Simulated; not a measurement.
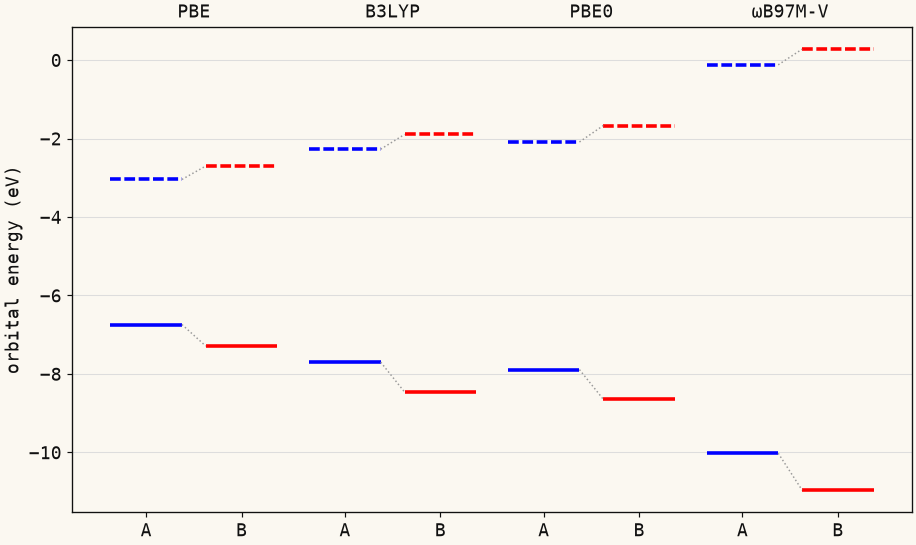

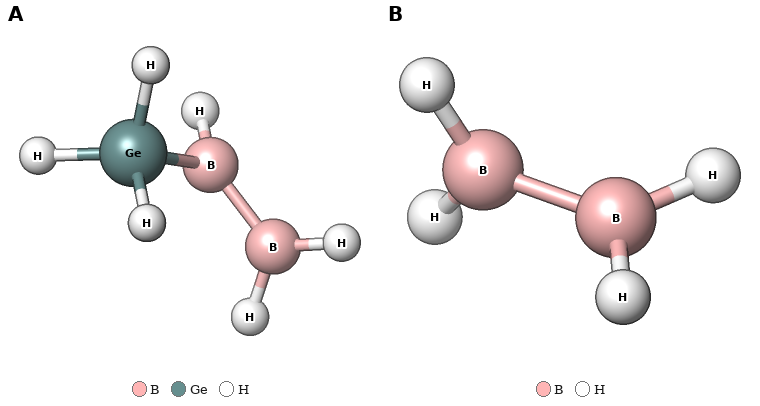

One change: A, B₂GeH₆ (SMILES B[BH][GeH3]), becomes B, B₂H₄ (SMILES BB). GeH₃ on B is replaced by H. HOMO (solid) and LUMO (dashed) computed in def2-TZVPP at PBE0-D4/def2-TZVP geometries, both minima by their frequencies, gas phase. Empty levels above zero depend strongly on the basis.

> What does the change do to HOMO and LUMO?

PBE: the HOMO falls by 0.55 eV, the LUMO rises by 0.34 eV, and the separation goes from 3.70 to 4.59 eV. B3LYP: the HOMO falls by 0.76 eV, the LUMO rises by 0.38 eV, and the separation goes from 5.43 to 6.57 eV. PBE0: the HOMO falls by 0.76 eV, the LUMO rises by 0.42 eV, and the separation goes from 5.80 to 6.98 eV. ωB97M-V: the HOMO falls by 0.94 eV, the LUMO rises by 0.40 eV, and the separation goes from 9.90 to 11.24 eV.

> Do the functionals agree on the effect?

They agree on the direction for both levels; the HOMO shift lies between −0.94 and −0.55 eV and the LUMO shift between 0.34 and 0.42 eV, while the separations themselves differ by up to 6.7 eV between functionals.
